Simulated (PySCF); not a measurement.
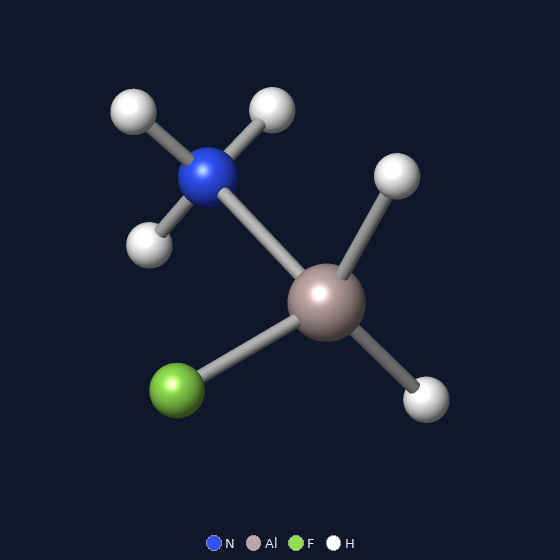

Structure of AlNH₅F, SMILES [NH3+][AlH2-][F], singlet.

Simulated rotational absorption lines between 5 and 60 GHz at 6 K: rigid rotor with the equilibrium constants and dipole of one optimised conformer (PBE0-D3(BJ)/def2-SVP, PySCF 2.14.0), commonest isotopes; no centrifugal distortion, hyperfine structure, internal rotation or nuclear-spin weights; lines within 1 MHz of each other are summed.

What are the rotational constants, and what kind of rotor is it?

Answer. Rotational constants A, B, C = 14.49, 6.390, 4.888 GHz; Ray's κ = −0.69, an asymmetric top on the prolate side.

Which dipole components drive the lines?

Answer.
|μa|, |μb|, |μc| = 5.51, 2.05, 0.01 D; a-type lines carry 90 % of the intensity in this range.

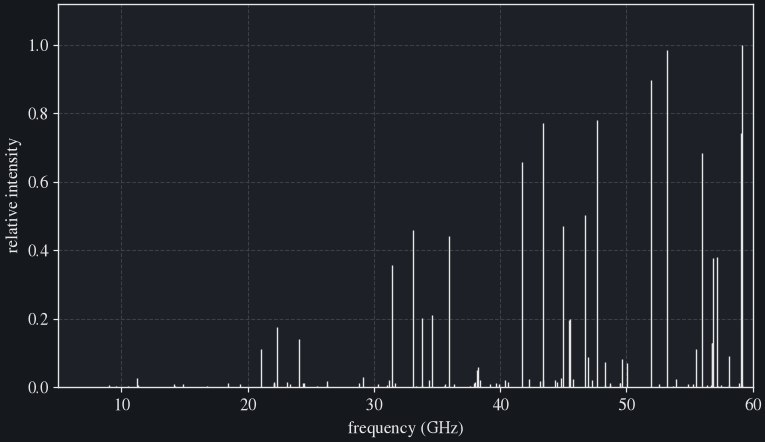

Note: coarse grid, loose stop and no frequency check, small forces are noise and the end may be a saddle.

The PBE0-D3(BJ)/def2-SVP geometry optimisation behind this (8 atoms in its input) needed 19 s of wall time on one thread of Arm Neoverse N1, with a peak memory of 0.31 GiB. The host was shared with other jobs, which can slow a run.
